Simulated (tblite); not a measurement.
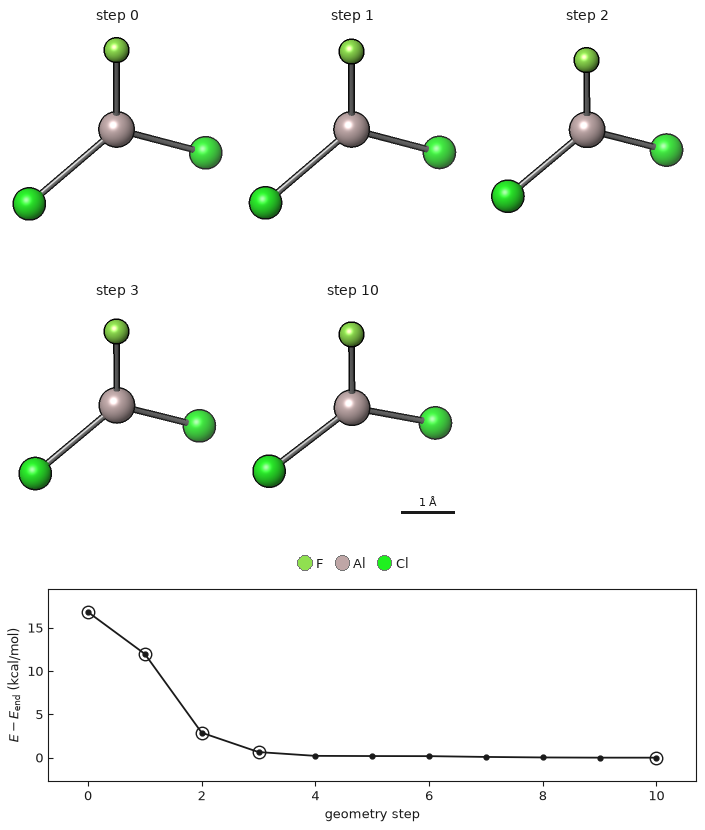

Frames of a relaxation of AlCl2F, marked on the history of the run. Style: ball-and-stick. Shown at a tilt.

All numbers below come from GFN2-xTB geometry optimisation, gas phase (tblite 0.8.0). 

### What happens along the run?

The energy falls by 16.8 kcal/mol in 10 geometry steps. The largest move after the best rigid fit is that of the F atom, 0.21 Å. Largest moves by element: F 0.21 Å, Cl 0.18 Å, Al 0.07 Å. Near-neighbour distances that change, for instance: Al–Cl 2.227 → 2.018 Å, Al–Cl 2.206 → 2.018 Å, Al–F 1.793 → 1.655 Å. Among the angles between lasting bonds that change: Cl–Al–Cl 120.0° → 127.4°, F–Al–Cl 119.6° → 116.3°. From step 0 to 1: the F atom moves most (0.03 Å), energy −4.84 kcal/mol. From step 1 to 2: a Cl atom moves most (0.20 Å), energy −9.10 kcal/mol. From step 2 to 3: the F atom moves most (0.08 Å), energy −2.24 kcal/mol. From step 3 to 10: the F atom moves most (0.07 Å), energy −0.65 kcal/mol.

Run time: the GFN2-xTB geometry optimisation behind this (4 atoms in its input) took 0.07 s of wall time on one thread of Arm Neoverse N1, with a peak memory of 0.18 GiB. The host was shared, so the time is rough.
